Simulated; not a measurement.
# Stack of 1T-SnSSe under 1T-PtSe2, shifted by two thirds of the diagonal in a perpendicular field

Aim: how the stack of 1T-SnSSe under 1T-PtSe2, shifted by two thirds of the diagonal screens a field along its normal, and what the field does to its bands. A positive field points along +c.

Calculated with an electronic-structure code; plane-wave DFT, PBE-D3(BJ), built-in PAW.

### 1. The starting structure

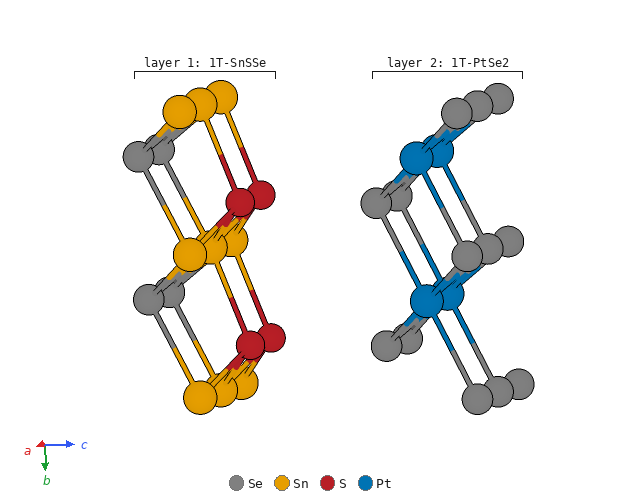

The cell as given, from the side, with the c axis across the page (selenium grey, tin orange, sulfur red, platinum blue). 2×2×1 cells are drawn. Bonds to atoms that aren't drawn are left out. Some periodic images of atoms are drawn too.

The cell holds 6 atoms: 3 Se, 1 Sn, 1 S and 1 Pt. Its edges and angles: a = 3.768 Å, b = 3.768 Å, c = 45.766 Å, α = 90.0°, β = 90.0°, γ = 120.0°. Regions: layer 1: 1T-SnSSe, 3 atoms (1 Se, 1 Sn and 1 S); layer 2: 1T-PtSe2, 3 atoms (2 Se and 1 Pt). Vacuum lies along c.

### 2. Relaxing the slab

The starting cell is a guess, so the in-plane lattice and the atoms are relaxed first, with the slab cut off from its images along the normal.

Input file input.yaml:

```yaml
crystal:
  lattice:
    - [3.7675, 0.0, 0.0]
    - [-1.88375, 3.2627507088, 0.0]
    - [0.0, 0.0, 45.7655888139]
  atoms:
    - { symbol: Se, position: [0.6666666667, 0.3333333333, 0.4195291812] }
    - { symbol: Sn, position: [0.0, 0.0, 0.4447324803] }
    - { symbol: S, position: [0.3333333333, 0.6666666667, 0.4642761422] }
    - { symbol: Se, position: [0.3333333333, 0.6666666667, 0.5309201006] }
    - { symbol: Pt, position: [0.6666666667, 0.3333333333, 0.5556954598] }
    - { symbol: Se, position: [0.0, 0.0, 0.5804708188] }
  periodic: [true, true, false]
kpoints:
  mp_grid: { grid: [12, 12, 1] }
hamiltonian:
  xc: pbe
  dispersion: d3bj
scf:
  occupations: { method: fermi_dirac, width: 0.05 }
  convergence: { dr2_threshold: 1.0e-09 }
relax:
  f_tol: 0.004
  max_steps: 90
  cell: {}
output:
  write_potential: true
  write_density: true
  volumetric_format: npy
```

Launch:

```
> dft run input.yaml --threads 2 --pin off --max-ram 3072MiB --backend cpu --events-out ev --progress --plain --runs-dir out
```

Numbers of over 12 decimals in the logs are rounded to 6 here.

Output:

```text
Warning: relax.cell: scf.convergence.dr2_threshold = 1e-9 eV is looser than the 1.98962955536e-10 eV advised for a relaxation that steers and ends on the stress (1e-10 eV for each atom of the cell: 6, times the square of relax.cell.stress_2d_tol = 0.05 N/m over 17.4 Å (the atoms' height at the walk's start and 5 Å past either face), 2.879e-2 GPa, over a crystal's default 0.05). What an SCF threshold leaves in a stress goes as its square root, and in the free energy as the threshold itself, and one threshold admits the most on a small cell: [figures from the program's tests cut] Set scf.convergence.dr2_threshold to 1.98962955536e-10 eV or tighter. [rest of the remark cut]
Engine: dft, x86_64-unknown-linux-gnu
Pseudopotentials: kind: paw
Pseudopotential: Se, paw, valence charge 16, recommended cutoff 420 eV (normal), Se.paw
Pseudopotential: Sn, paw, valence charge 14, recommended cutoff 420 eV (normal), Sn.paw
Pseudopotential: S, paw, valence charge 6, recommended cutoff 420 eV (normal), S.paw
Pseudopotential: Pt, paw, valence charge 18, recommended cutoff 420 eV (normal), Pt.paw
Functional definition: PBE
  parameter kappa = 0.804
  parameter beta = 0.066725
  exchange = pbe_x(kappa = kappa, mu = beta*pi^2/3)
  correlation = pbe_c(beta = beta)
Crystal: 6 atoms, lattice volume = 562.570 Å³
Basis set: ecut = 420 eV, 11037 PW (Γ), exchange–correlation on 54×54×640 points (8 copies of the dense FFT grid, shifted against one another)
Bands: 52, of which v1, the nominal top of the filled ones, is band 43 counted from 1 (42 counted from 0)
Symmetry: 6 space group operations
Space group: P3m1 (ITA 156), of the structure as read, at distance tolerance 8.3e-5 Å
k-points: 19 of 144 (time reversal used)
Non-local potential: Se, projectors of the file, l = 0: 2, l = 1: 2, l = 2: 3, l = 3: 1
Non-local potential: Sn, projectors of the file, l = 0: 2, l = 1: 2, l = 2: 2, l = 3: 2
Non-local potential: S, projectors of the file, l = 0: 2, l = 1: 2, l = 2: 2
Non-local potential: Pt, projectors of the file, l = 0: 3, l = 1: 2, l = 2: 2, l = 3: 1
PAW form: soft (Blöchl's): semilocal exchange-correlation on the pseudo side does not see the compensation charge
PAW one-centre angular grid: Se, 590 points (default); XC on 64 Gauss nodes
PAW one-centre angular grid: Sn, 590 points (default); XC on 64 Gauss nodes
PAW one-centre angular grid: S, 110 points (default); XC on 64 Gauss nodes
PAW one-centre angular grid: Pt, 590 points (default); XC on 64 Gauss nodes
Initial density: superposition of atomic densities (neutral atoms: chi_scale 0, normalization atom), corrected by the library's trained network
Initial wavefunctions: pseudopotential atomic-orbital guess
Functional: x = pbe(κ = 0.804, μ = 0.219515), c = pbe(β = 0.066725)
SCF iter   1: F=—  HF=-35857.368061 eV  |F-HF|=—  |Δ(HF+E_count)|=         —  Δρ=2.25e-3  dr2=6.76e-2  ethr=1.77e-3  ⟨swp⟩=17.5  Hψ=6515  notcnv=0  defer=19
preconditioner: auto → Resta (q_TF=auto, 1.995 Å⁻¹)  ε∞=1.9  [insulator: Δε(μ)=0.499 eV  Ē_g=10.249 eV  σ=0.050 eV  W_gap=0.97  n_scr=70 (ndim 8)  ℏωp=9.7 eV  f_vac=0.760  D(μ)=0.01/eV (n_scr^D=0)  ε∞_Penn≈1.9  vacuum switching on, ρ_ref=7.6e-3 e/Å³]
SCF iter   2: F=—  HF=-35857.360102 eV  |F-HF|=—  |Δ(HF+E_count)|=   7.96e-3  Δρ=1.42e-3  dr2=6.68e-2  ethr=7.86e-5  ⟨swp⟩=4.0  Hψ=2513  notcnv=0  defer=45
preconditioner: auto → LDOS  [insulator: Δε(μ)=0.177 eV  Ē_g=10.162 eV  σ=0.050 eV  W_gap=0.50  n_scr=70 (ndim 8)  ℏωp=9.7 eV  f_vac=0.760  D(μ)=0.19/eV (n_scr^D=2)  ε∞_Penn≈1.9  β→1.0]
SCF iter   3: F=—  HF=-35857.357752 eV  |F-HF|=—  |Δ(HF+E_count)|=   2.35e-3  Δρ=9.36e-4  dr2=3.62e-2  ethr=7.76e-5  ⟨swp⟩=3.9  Hψ=1707  notcnv=0  defer=45
SCF iter   4: F=—  HF=-35857.354205 eV  |F-HF|=—  |Δ(HF+E_count)|=   3.55e-3  Δρ=3.86e-4  dr2=3.71e-3  ethr=4.21e-5  ⟨swp⟩=2.4  Hψ=1444  notcnv=0  defer=44
SCF iter   5: F=—  HF=-35857.353814 eV  |F-HF|=—  |Δ(HF+E_count)|=   3.90e-4  Δρ=1.51e-4  dr2=6.31e-4  ethr=4.31e-6  ⟨swp⟩=2.9  Hψ=1513  notcnv=0  defer=44
SCF iter   6: F=—  HF=-35857.353765 eV  |F-HF|=—  |Δ(HF+E_count)|=   4.95e-5  Δρ=3.75e-5  dr2=8.67e-6  ethr=7.34e-7  ⟨swp⟩=2.8  Hψ=1344  notcnv=0  defer=44
SCF iter   7: F=—  HF=-35857.353686 eV  |F-HF|=—  |Δ(HF+E_count)|=   7.91e-5  Δρ=2.05e-5  dr2=9.95e-6  ethr=1.01e-8  ⟨swp⟩=3.6  Hψ=2203  notcnv=0  defer=44
SCF iter   8: F=—  HF=-35857.353686 eV  |F-HF|=—  |Δ(HF+E_count)|=   1.61e-7  Δρ=8.79e-6  dr2=9.89e-7  ethr=1.01e-8  ⟨swp⟩=2.8  Hψ=1571  notcnv=0  defer=44
SCF iter   9: F=—  HF=-35857.353754 eV  |F-HF|=—  |Δ(HF+E_count)|=   6.78e-5  Δρ=2.80e-6  dr2=4.98e-8  ethr=1.15e-9  ⟨swp⟩=3.5  Hψ=1976  notcnv=0  defer=44
SCF iter  10: F=—  HF=-35857.353754 eV  |F-HF|=—  |Δ(HF+E_count)|=   5.05e-8  Δρ=9.60e-7  dr2=4.60e-9  ethr=5.79e-11  ⟨swp⟩=3.1  Hψ=1867  notcnv=0  defer=44
SCF iter  11: F=-35857.353754 eV  HF=-35857.353754 eV  |F-HF|=1.11e-9  |Δ(HF+E_count)|=   9.98e-9  Δρ=3.52e-7  dr2=9.21e-10  ethr=1.16e-12  ⟨swp⟩=13.0  Hψ=7766  notcnv=0
SCF 1 converged in 11 iterations: F = -35857.353754 eV  dr2 = 9.21e-10
  greatest PAW one-centre occupation: 1.000 electrons in one spin orbital (limit 2), on the Pt atom at site 4 (counted from 0), in its partial waves of l = 0
relax step   1: F+E_penalty+E_count = -35857.35375361 eV  Δ(F+E_penalty+E_count) = +0.000e0 eV  max|allowed force component| = 5.220e0 eV/Å  Δτ_max = 0.0000 Å  P = +24.074 N/m  Ω = 562.570 Å³  fix = [c, alpha, beta]  reactions: c +0.000 N/m  (11 SCF iters, accepted)
Crystal: 6 atoms, lattice volume = 572.800 Å³
Basis set: ecut = 420 eV, 11217 PW (Γ), exchange–correlation on 54×54×640 points (8 copies of the dense FFT grid, shifted against one another)
Initial density: handed on by an earlier stage of this run
Initial wavefunctions: those handed on with the density
iter 1 solved again at ethr=2.85e-4 eV; its pass at ethr=3.10e-3 eV (dr2=2.45e-1 eV) is discarded
SCF iter   1: F=—  HF=-35859.070625 eV  |F-HF|=—  |Δ(HF+E_count)|=         —  Δρ=4.21e-3  dr2=2.41e-1  ethr=2.85e-4  ⟨swp⟩=4.8  Hψ=6217  notcnv=0
preconditioner: auto → LDOS  [metal: Δε(μ)=0.055 eV  Ē_g=9.807 eV  σ=0.050 eV  W_gap=0.25  n_scr=82 (ndim 8)  ℏωp=9.6 eV  f_vac=0.755  D(μ)=0.74/eV (n_scr^D=6)  β→1.0]
SCF iter   2: F=—  HF=-35859.112785 eV  |F-HF|=—  |Δ(HF+E_count)|=   4.22e-2  Δρ=5.26e-3  dr2=4.89e-1  ethr=2.80e-4  ⟨swp⟩=6.1  Hψ=2652  notcnv=0  defer=17
SCF iter   3: F=—  HF=-35859.035923 eV  |F-HF|=—  |Δ(HF+E_count)|=   7.69e-2  Δρ=7.12e-4  dr2=5.08e-3  ethr=2.80e-4  ⟨swp⟩=3.6  Hψ=1800  notcnv=0  defer=51
[...]
relax step   6: F+E_penalty+E_count = -35860.49452952 eV  Δ(F+E_penalty+E_count) = -1.178e-1 eV  max|allowed force component| = 2.102e-1 eV/Å  Δτ_max = 0.1954 Å  P = -0.662 N/m  Ω = 554.021 Å³  energy of the carried Pulay correction = +7.245e-4 eV  fix = [c, alpha, beta]  reactions: c -0.000 N/m  (12 SCF iters, accepted)
relax step   7: F+E_penalty+E_count = -35860.52502114 eV  Δ(F+E_penalty+E_count) = -3.049e-2 eV  max|allowed force component| = 6.073e-2 eV/Å  Δτ_max = 0.1788 Å  P = -0.024 N/m  Ω = 551.005 Å³  energy of the carried Pulay correction = +9.827e-4 eV  fix = [c, alpha, beta]  reactions: c -0.000 N/m  (11 SCF iters, accepted)
relax step   8: F+E_penalty+E_count = -35860.52452586 eV  Δ(F+E_penalty+E_count) = +4.953e-4 eV  max|allowed force component| = 1.191e-1 eV/Å  Δτ_max = 0.0171 Å  P = -0.376 N/m  Ω = 550.092 Å³  energy of the carried Pulay correction = +1.061e-3 eV  fix = [c, alpha, beta]  (9 SCF iters, rejected (line search))
relax step   9: F+E_penalty+E_count = -35860.52557302 eV  Δ(F+E_penalty+E_count) = -5.519e-4 eV  max|allowed force component| = 1.180e-2 eV/Å  Δτ_max = 0.0086 Å  P = +0.011 N/m  Ω = 549.927 Å³  energy of the carried Pulay correction = +1.075e-3 eV  fix = [c, alpha, beta]  reactions: c +0.000 N/m  (9 SCF iters, accepted)
relax step  10: F+E_penalty+E_count = -35860.52559124 eV  Δ(F+E_penalty+E_count) = -1.822e-5 eV  max|allowed force component| = 3.436e-3 eV/Å  Δτ_max = 0.0022 Å  P = -0.017 N/m  Ω = 549.838 Å³  energy of the carried Pulay correction = +1.083e-3 eV  fix = [c, alpha, beta]  reactions: c -0.000 N/m  (7 SCF iters, accepted)
Basis set: ecut = 420 eV, 10797 PW (Γ), exchange–correlation on 50×50×640 points (8 copies of the dense FFT grid, shifted against one another)
Initial wavefunctions: pseudopotential atomic-orbital guess (no wavefunctions were taken with the density)
iter 1 solved again at ethr=6.13e-7 eV; its pass at ethr=3.10e-3 eV (dr2=5.27e-4 eV) is discarded
SCF iter   1: F=—  HF=-35860.524758 eV  |F-HF|=—  |Δ(HF+E_count)|=         —  Δρ=1.71e-5  dr2=2.77e-7  ethr=6.13e-7  ⟨swp⟩=6.1  Hψ=9921  notcnv=0
eigensolver tolerance schedule: the retry pair's looser diagonalisation over-reported the residual by 1901.72 of it (diagonalisation noise at 0.60 of the residual, at the tolerance the schedule requests for it); recorded, not acted on — ethr = c·dr2/N_el stays at c = 1.0e-1
preconditioner: auto → LDOS  [insulator: Δε(μ)=0.355 eV  Ē_g=9.316 eV  σ=0.050 eV  W_gap=0.91  n_scr=70 (ndim 8)  ℏωp=9.8 eV  f_vac=0.724  D(μ)=0.16/eV (n_scr^D=2)  ε∞_Penn≈2.1  β→1.0]
SCF iter   2: F=—  HF=-35860.524900 eV  |F-HF|=—  |Δ(HF+E_count)|=   1.43e-4  Δρ=6.46e-6  dr2=1.84e-7  ethr=3.22e-10  ⟨swp⟩=4.9  Hψ=3219  notcnv=0
SCF iter   3: F=—  HF=-35860.524900 eV  |F-HF|=—  |Δ(HF+E_count)|=   1.03e-7  Δρ=2.24e-6  dr2=4.48e-8  ethr=2.14e-10  ⟨swp⟩=2.7  Hψ=1846  notcnv=0
SCF iter   4: F=—  HF=-35860.524900 eV  |F-HF|=—  |Δ(HF+E_count)|=   2.56e-9  Δρ=8.69e-7  dr2=8.60e-9  ethr=5.21e-11  ⟨swp⟩=3.1  Hψ=1838  notcnv=0
SCF iter   5: F=-35860.524900 eV  HF=-35860.524900 eV  |F-HF|=3.49e-10  |Δ(HF+E_count)|=  9.68e-10  Δρ=1.83e-7  dr2=4.88e-10  ethr=1.16e-12  ⟨swp⟩=16.3  Hψ=8541  notcnv=0
SCF 11 converged in 5 iterations: F = -35860.524900 eV  dr2 = 4.88e-10
relax step  11: F+E_penalty+E_count = -35860.52490021 eV  Δ(F+E_penalty+E_count) = +6.910e-4 eV  max|allowed force component| = 3.345e-3 eV/Å  Δτ_max = 0.0000 Å  P = -0.040 N/m  Ω = 549.838 Å³  fix = [c, alpha, beta]  reactions: c -0.000 N/m  stress off target by 4.05e-2 N/m on what of the cell is left free  SCF on the basis re-selected at this cell (its energy is not comparable with the rows above)  (5 SCF iters)
basis re-selected at this cell: Δ(F+E_penalty+E_count) = +6.910e-4 eV, ΔP = -0.023 N/m vs the last step (what re-selecting the basis moved, of the pressure what is left beyond the Pulay correction that the steps carried, after the strain that the cell walked since its last selection, with what the two solves' SCF thresholds leave and, on support functions, any second-order correction that the steps lacked; it is no measure of the basis error at this ecutwfc). The dense FFT grid was sized anew with the basis: this SCF ran on 25×25×320 points, the steps before it on 27×27×320, so part of this shift can come from that change (see relax.cell in the input reference). [rest of the remark cut]
WARN: The output density's exchange-correlation potential varies sharply where the density is thin. Do not read a vacuum level from v_tot or v_xc, or from such a field of the output density. On a cell that repeats whose density bears no net charge and no dipole along the vacuum's axis use v_es (v_loc + v_h of the components); under efield.dipole_correction with no amplitude use v_es + v_field, which holds any externa [...]
SCF converged after 5 iterations
Free energy (F): -35860.524900 eV
Harris-Foulkes:  -35860.524900 eV  (|F-HF|=3.49e-10)
Internal energy: -35860.522867 eV  (E = F + TS)
E sigma→0 (E₀):  -35860.523883 eV
Entropy (-TS):   -0.002034 eV (-0.339 meV/atom)
Fermi energy:    -5.316233 eV
--- Per-component energies (eV) ---
  E_band       = -2819.040194
  E_kinetic    = 1285.581183
  E_local      = -422567.737774  (includes V_loc(G=0)·N_el)
  E_nonlocal   = -1588.719210
  E_hartree    = 210416.442394
  E_xc         = -1051.845564
  E_vxc        = -778.346313  (∫ρ·V_xc dr)
  E_paw        = -19931.085321  (= ΣΔE_a)
  E_vpaw       = -2.707867  (= ΣTr[D̂ρ^β])
  E_aug_tail   = -0.001588  (compensation charges beyond the density's cutoff)
  E_ewald      = 197578.668851
  E_disp       = -1.825836  (pairwise vdW)
  E_smearing   = -0.002034  (= −TS)
  E_closure    = 0.000000  (closes the sum)
  Σ components = -35860.524900   (vs F -35860.524900, Δ=0.00e0)
--- Forces (eV/Å), atoms counted from 1 ---
  atom   1  Se     0.00000000     0.00000000     0.00204177
  atom   2  Sn     0.00000000     0.00000000     0.00070872
  atom   3  S     -0.00000000    -0.00000000    -0.00232779
  atom   4  Se     0.00000000    -0.00000000     0.00333932
  atom   5  Pt     0.00000000     0.00000000    -0.00042123
  atom   6  Se     0.00000000     0.00000000    -0.00334539
  max |Σ_I F_I| component: 4.59e-6 eV/Å
--- 2D stress c σ (N/m, compression-positive) ---
       -0.040486      -0.000000      -0.000000
       -0.000000      -0.040486      -0.000000
       -0.000000      -0.000000      -0.000000
  P = ½ c Tr σ = -0.0405 N/m
--- Band table (eV; the first three rows and the last of 19) ---
  k-point 0: bands = [... 39 lower, -6.0675, -6.0564, -5.5591, -5.5591, -4.2517, -2.7353, -2.5814, -2.5814, ... 5 higher]
  k-point 1: bands = [... 39 lower, -6.0884, -5.9264, -5.5837, -5.5555, -3.9333, -3.0749, -2.6942, -2.3004, ... 5 higher]
  k-point 2: bands = [... 39 lower, -6.1695, -5.7578, -5.6280, -5.6271, -3.8924, -3.7116, -2.8979, -1.9811, ... 5 higher]
  k-point 18: bands = [... 39 lower, -7.2770, -7.0506, -6.5152, -6.4394, -4.1953, -3.7393, -3.7175, -0.7476, ... 5 higher]
  the weakly bound empty levels are not read free of the cell's end (no_gap_told)
--- Relaxed structure (10 steps of the walk, 9 accepted, 1 SCFs on fresh bases) ---
  F+E_penalty+E_count = -35860.52490021 eV   max|allowed force component| = 3.345e-3 eV/Å   (the final SCF, on the basis selected at the relaxed cell)
  cell:  # Å, volume = 549.8384 Å³
    - [3.724626, -1.586648540025187e-18, 0]
    - [-1.862313, 3.225621, 0]
    - [0, 0, 45.7655888139]
  atoms:
    - { symbol: Se, position: [0.666667, 0.333333, 0.394564] }
    - { symbol: Sn, position: [-6.564395240468341e-18, 0, 0.430130] }
    - { symbol: S, position: [0.333333, 0.666667, 0.462292] }
    - { symbol: Se, position: [0.333333, 0.666667, 0.540860] }
    - { symbol: Pt, position: [0.666667, 0.333333, 0.569520] }
    - { symbol: Se, position: [7.996150647893765e-18, 0, 0.598258] }
```

Elapsed: 12 min, on 2 threads of Intel Xeon at 2.50GHz (Skylake/Cascade Lake), shared host; peak memory 1.1 GiB.

The steps of the relaxation:

```csv
step,energy less that of the first step (eV),largest force component (eV/Å),volume (Å³)
1,0.0000,5.2201,562.57
2,-1.6807,2.6319,572.80
3,-2.4463,1.4071,576.10
4,-2.8092,0.6276,574.02
5,-3.0230,0.3126,566.19
6,-3.1408,0.2102,554.02
7,-3.1713,0.0607,551.00
8,-3.1708,0.1191,550.09
9,-3.1718,0.0118,549.93
10,-3.1718,0.0034,549.84
11*,-3.1711,0.0033,549.84
```

Relaxation steps marked * repeat the geometry before them on a plane-wave basis chosen anew for their cell, so energy and pressure can jump there. Relaxation step 8 was tried and not accepted.

The run keeps the 6 symmetry operations that it works with, so distortions that break them were not tested.

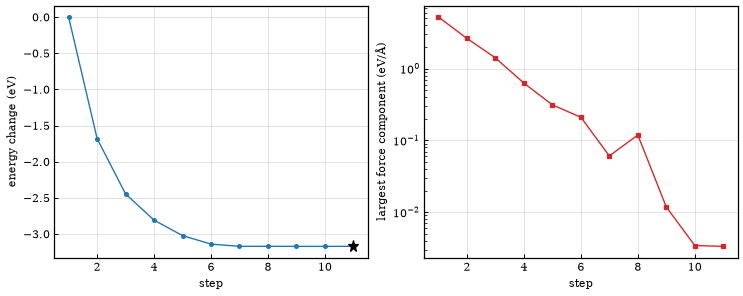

Energy and largest force along the relaxation. Stars mark steps on a basis chosen anew.

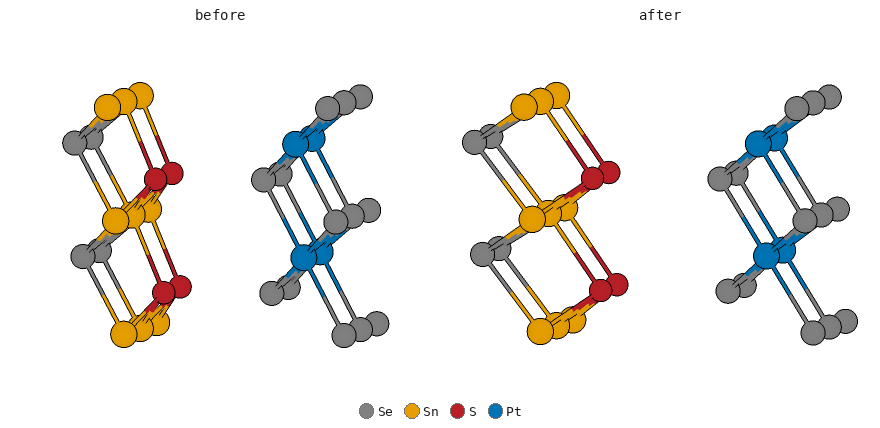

Before and after, at one scale. Bonds to atoms that aren't drawn are left out.

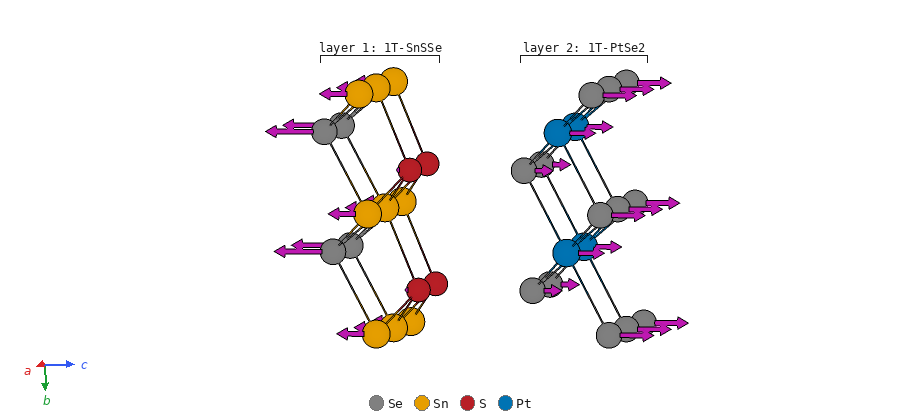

Displacements in the relaxation, exaggerated, measured against the changing cell; the longest in the cell stands for 1.14 Å. Bonds to atoms that aren't drawn are left out. 2×2×1 cells are drawn. Some periodic images of atoms are drawn too.

```csv
cell as run,before,after,change
a (Å),3.768,3.725,-1.1 %
b (Å),3.768,3.725,-1.1 %
```

The atoms that moved most (Å, along periodic axes as changes of fractional coordinates times the final cell, across vacuum about the mean position):

```csv
atom,dx,dy,dz,length
Se1,0.000,0.000,-1.143,1.143
Se6,0.000,0.000,0.814,0.814
Sn2,0.000,0.000,-0.668,0.668
Pt5,0.000,0.000,0.633,0.633
Se4,0.000,0.000,0.455,0.455
S3,0.000,0.000,-0.091,0.091
```

Final coordinates:

```xyz
6
Lattice="3.7246 0.0000 0.0000 -1.8623 3.2256 0.0000 0.0000 0.0000 45.7656" Properties=species:S:1:pos:R:3
Se    1.8623    1.0752   18.0574
Sn    0.0000    0.0000   19.6852
S     0.0000    2.1504   21.1571
Se    0.0000    2.1504   24.7528
Pt    1.8623    1.0752   26.0644
Se    0.0000    0.0000   27.3796
```

Numbers from this step:

- energy at zero smearing: -35860.5239 eV

The lattice constant a goes from 3.768 to 3.725 Å.

(Part 1 of 2 ends here.)

[Logs are printed without paths, hosts, clocks, repeated set-up lines and the standing remarks that a program may print on its own settings, such as how far it seeks lower states.]

[Hosts, paths, dates, database ids (printed as entryN), source tags and the programs' standing remarks are cut or masked in the printed files.]

[Maps of the electrostatic potential energy from the program leave out the sawtooth potential of an applied field or a dipole correction, so their vacuum need not be flat; planar profiles and work functions include it.]
